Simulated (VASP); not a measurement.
## AlCo (Pm-3m): a series in uniaxial stress along [001]

How do stress and energy of AlCo follow uniaxial stress along [001]?

Calculated with VASP 6.6.1; PBEsol, no spin polarisation; plane waves and PAW (Co, Al); cell typed or built by script, in the first sound run; inputs show where later runs differ.

## 1. The starting structure

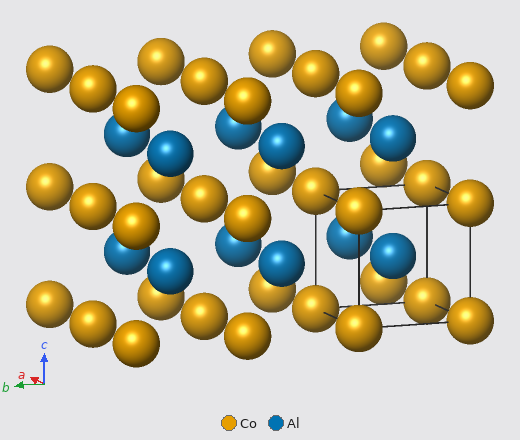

Start, viewed from a free direction; cobalt orange, aluminium blue. 2×3×2 cells are drawn. Some periodic images of atoms are drawn too.

Structure file:

```xyz
2
Lattice="2.8620 0.0000 0.0000 0.0000 2.8620 0.0000 0.0000 0.0000 2.8620" Properties=species:S:1:pos:R:3 pbc="T T T"
Co    0.0000    0.0000    0.0000
Al    1.4310    1.4310    1.4310
```

## 2. Relax the crystal, PBEsol

The series starts from the cell that this level prefers, so that zero strain is near zero stress.

This step took 2 runs in a row; the last is shown.

Level: PBEsol, no spin polarisation; plane waves and PAW (Co, Al); cell typed or built by script.

INCAR

```
SYSTEM = AlCo
PREC = Accurate
ENCUT = 450
EDIFF = 1E-07
NELM = 120
ISMEAR = 1
SIGMA = 0.15
LREAL = .FALSE.
ALGO = Normal
GGA = PS
NBANDS = 12
LASPH = .TRUE.
LORBIT = 11
LWAVE = .FALSE.
LCHARG = .FALSE.
KPAR = 8
IBRION = 2
NSW = 40
ISIF = 3
EDIFFG = -0.005
POTIM = 0.4
```

POSCAR

```
AlCo
1.0
    2.8224832097      0.0000000000      0.0000000000
    0.0000000000      2.8224832097      0.0000000000
    0.0000000000      0.0000000000      2.8224832097
Co Al
1 1
Direct
    0.0000000000      0.0000000000      0.0000000000
    0.5000000000      0.5000000000      0.5000000000
```

KPOINTS

```
Automatic mesh
0
Gamma
17 17 17
0 0 0
```

Potentials, in the order of the species: Co and Al (PBE family, release 64).

The run is started by

```bash
> mpirun -np 8 vasp_std
```

Log:

```text
[banner, memory and clock lines left out]
running    8 mpi-ranks, on    1 nodes
[...]
|                                                                             |
|           W    W    AA    RRRRR   N    N  II  N    N   GGGG   !!!           |
|           W    W   A  A   R    R  NN   N  II  NN   N  G    G  !!!           |
|           W    W  A    A  R    R  N N  N  II  N N  N  G       !!!           |
|           W WW W  AAAAAA  RRRRR   N  N N  II  N  N N  G  GGG   !            |
|           WW  WW  A    A  R   R   N   NN  II  N   NN  G    G                |
|           W    W  A    A  R    R  N    N  II  N    N   GGGG   !!!           |
|                                                                             |
|     For optimal performance we recommend to set                             |
|       NCORE = 2 up to number-of-cores-per-socket                            |
|     NCORE specifies how many cores store one orbital (NPAR=cpu/NCORE).      |
|     This setting can greatly improve the performance of VASP for DFT.       |
[...]
|     You enforced a specific xc type in the INCAR file but a different       |
|     [... a line on the potential file left out ...]
|     I HOPE YOU KNOW WHAT YOU ARE DOING!                                     |
|                                                                             |

 LDA part: xc-table for (Slater+PW92), standard interpolation
 POSCAR, INCAR and KPOINTS ok, starting setup
[...]
entering main loop
       N       E                     dE             d eps       ncg     rms          rms(c)
DAV:   1     0.337421631691E+02    0.33742E+02   -0.47769E+03  4000   0.938E+02
DAV:   2    -0.135789694851E+02   -0.47321E+02   -0.43698E+02  4100   0.171E+02
DAV:   3    -0.149819774630E+02   -0.14030E+01   -0.13930E+01  4796   0.358E+01
DAV:   4    -0.150038783572E+02   -0.21901E-01   -0.21894E-01  4500   0.404E+00
[...]
DAV:  11    -0.130812698634E+02    0.20989E-04   -0.25878E-05  4932   0.504E-02    0.107E-02
DAV:  12    -0.130812695196E+02    0.34378E-06   -0.83690E-07  5056   0.975E-03    0.500E-03
DAV:  13    -0.130812695280E+02   -0.83626E-08   -0.14912E-07  3312   0.260E-03
   1 F= -.13081270E+02 E0= -.13082005E+02  d E =-.130813E+02
[...]
reached required accuracy - stopping structural energy minimisation
```

Wall time 3 s (8 MPI ranks of Intel Xeon 6975P-C (Granite Rapids), shared host); peak memory 1.1 GiB; 20 s of CPU time.

The logs omit lines about the potential files and the build; timing stands in the text.

Parts of OUTCAR (step 2):

```text
  Total       -0.0049179     -0.0049179     -0.0049179      0.0000000      0.0000000     -0.0000000
  in kB       -0.3504229     -0.3504229     -0.3504229      0.0000000      0.0000000     -0.0000000
  external PRESSURE =      -0.3504229 kB  Pullay stress =       0.0000000 kB

 POSITION                                       TOTAL-FORCE (eV/Angst)
 -----------------------------------------------------------------------------------
      0.00000      0.00000      0.00000         0.000000      0.000000      0.000000
      1.41124      1.41124      1.41124         0.000000      0.000000      0.000000
 -----------------------------------------------------------------------------------
    total drift:                                0.000000      0.000000      0.000000

  FREE ENERGIE OF THE ION-ELECTRON SYSTEM (eV)
  ---------------------------------------------------
  free  energy   TOTEN  =       -13.0812695280 eV

  energy  without entropy=      -13.0834760187  energy(sigma->0) =      -13.08200502

 reached required accuracy - stopping structural energy minimisation

[... 3 further parts left out ...]
[key lines of the parts left out:]
E-fermi :  10.8507
```

Read from the output:

| Property | Result |
| --- | --- |
| energy(sigma→0) of the program | -13.0820 eV |
| stress, compression positive | xx, yy, zz -0.04, -0.04, -0.04 GPa |
| volume | 22.485 Å³ |
| ionic steps | 1 |

## 3. Strain across the axis, PBEsol

One member in full: the axis is strained by 1 %, and the two directions across it are strained alike until their mean stress is under 0.012 GPa or five steps are spent.

This step took 3 runs, each at a new trial strain with the atoms of the one before; the last is shown.

Level: PBEsol, no spin polarisation; plane waves and PAW (Co, Al); cell typed or built by script.

INCAR: that of step 2 with these lines changed.

```diff
@@ -15,7 +15,7 @@
 LCHARG = .FALSE.
-KPAR = 8
-IBRION = 2
-NSW = 40
-ISIF = 3
-EDIFFG = -0.005
-POTIM = 0.4
+KPAR = 2
+IBRION = 1
+NSW = 25
+ISIF = 2
+EDIFFG = -0.004
+POTIM = 0.3
```

POSCAR

```
AlCo
1.0
    2.8138104280      0.0000000000      0.0000000000
    0.0000000000      2.8138104280      0.0000000000
    0.0000000000      0.0000000000      2.8507080420
Co Al
1 1
Direct
    0.0000000000      0.0000000000      0.0000000000
    0.5000000000      0.5000000000      0.5000000000
```

KPOINTS is that of step 2.

The run is started by

```bash
> mpirun -np 2 vasp_std
```

Log:

```text
[banner, memory and clock lines left out]
running    2 mpi-ranks, on    1 nodes
[...]
[... a notice as in an earlier step ...]

 LDA part: xc-table for (Slater+PW92), standard interpolation
 POSCAR, INCAR and KPOINTS ok, starting setup
[...]
entering main loop
       N       E                     dE             d eps       ncg     rms          rms(c)
DAV:   1     0.334722565052E+02    0.33472E+02   -0.47920E+03  9924   0.940E+02
DAV:   2    -0.135539756644E+02   -0.47026E+02   -0.43222E+02 10032   0.171E+02
DAV:   3    -0.149770705040E+02   -0.14231E+01   -0.14117E+01 11824   0.361E+01
DAV:   4    -0.149997960669E+02   -0.22726E-01   -0.22716E-01 11260   0.406E+00
[...]
DAV:  11    -0.130797313666E+02    0.21137E-04   -0.26836E-05 12052   0.520E-02    0.109E-02
DAV:  12    -0.130797309630E+02    0.40366E-06   -0.92684E-07 12216   0.103E-02    0.488E-03
DAV:  13    -0.130797309457E+02    0.17237E-07   -0.12892E-07  7520   0.282E-03
   1 F= -.13079731E+02 E0= -.13080286E+02  d E =-.130797E+02
 BRION: g(F)=  0.000E+00 g(S)=  0.000E+00
 reached required accuracy - stopping structural energy minimisation
```

The job ended after 13 s (2 MPI ranks; peak memory 0.4 GiB; 26 s of CPU time).

OUTCAR, selected parts (step 3):

```text
  Total       -0.0000304     -0.0000304     -0.3062636      0.0000000     -0.0000000      0.0000000
  in kB       -0.0021596     -0.0021596    -21.7402013      0.0000000     -0.0000000      0.0000000
  external PRESSURE =      -7.2481735 kB  Pullay stress =       0.0000000 kB

 POSITION                                       TOTAL-FORCE (eV/Angst)
 -----------------------------------------------------------------------------------
      0.00000      0.00000      0.00000         0.000000      0.000000      0.000000
      1.40691      1.40691      1.42535         0.000000      0.000000      0.000000
 -----------------------------------------------------------------------------------
    total drift:                                0.000000      0.000000      0.000000

  FREE ENERGIE OF THE ION-ELECTRON SYSTEM (eV)
  ---------------------------------------------------
  free  energy   TOTEN  =       -13.0797309457 eV

  energy  without entropy=      -13.0813967985  energy(sigma->0) =      -13.08028623

[... 1 part as in an earlier step ...]

[... 3 further parts left out ...]
[key lines of the parts left out:]
E-fermi :  10.7889
```

This run gave:

```
energy(sigma→0) of the program : -13.0803 eV
stress, compression positive   : xx, yy, zz 0.00, 0.00, -2.17 GPa
ionic steps                    : 1
```

## 4. The whole series

The other members went through these steps as far as the tables show, with the same cutoff and, step by step, the same mesh; 27 runs are not shown. The session took 0.22 core hours (wall time by ranks) on a shared machine.

| strain along the axis (%) | strain across the axis (%) | stress along the axis, tension positive (GPa) | energy above the unstrained row (meV/atom) |
| --- | --- | --- | --- |
| -2.000 | 0.561 | -5.598 | 4.043 |
| -1.500 | 0.419 | ? | ? |
| -1.000 | 0.277 | -2.642 | 1.000 |
| -0.500 | 0.136 | -1.261 | 0.249 |
| 0 | -0.008 | 0.014 | 0.000 |
| 0.500 | -0.156 | 1.155 | 0.220 |
| 1.000 | -0.307 | 2.174 | 0.860 |
| 1.500 | -0.461 | 3.102 | 1.866 |
| 2.000 | -0.617 | 3.955 | 3.182 |

## 5. A fit to the known rows

Fitting a parabola to the 8 known rows (e: strain in %) gives stress = − 0.2054 e² + 2.391 e − 0.008720 in GPa; the residuals are 0.019 GPa r.m.s.

For the withheld row, e = -1.5, the fit gives -4.058 GPa.

## 6. Prediction against calculation

The calculation gives -4.093 GPa, so the prediction is 0.035 GPa too high, within twice the residual of the fit.

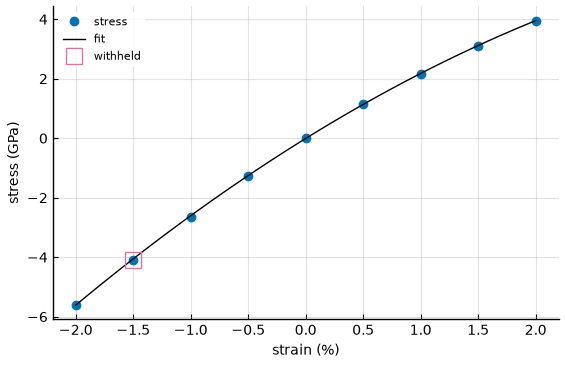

The rows, the fit and the withheld row.

Slopes at zero strain, from cubics through all rows: strain ratio -0.292, stress over strain 241 GPa.

## 7. What came out

| Property | Result |
| --- | --- |
| error of the predicted stress | 0.035 GPa |
| Poisson ratio | 0.292 |
| Young's modulus along the axis | 241 GPa |

In words: As a check, the curvature of the energy gives 266 GPa for the same modulus (energy per volume = E/2 × strain²), 10 % from the slope of the stress. These are static values: temperature and zero-point motion are left out. In a metal the slopes also depend on mesh and smearing, which were held through the series.

[Lines on the potential files, build, host, timing and source positions are cut from VASP's logs without a mark.]

[Logs are printed without paths, hosts, clocks, repeated set-up lines and the standing remarks that a program may print on its own settings, such as how far it seeks lower states.]

[Hosts, paths, dates, database ids (printed as entryN), source tags and the programs' standing remarks are cut or masked in the printed files.]

[In band tables of VASP the shares of atoms and orbitals are scaled to a sum of 1 inside the atoms' spheres.]
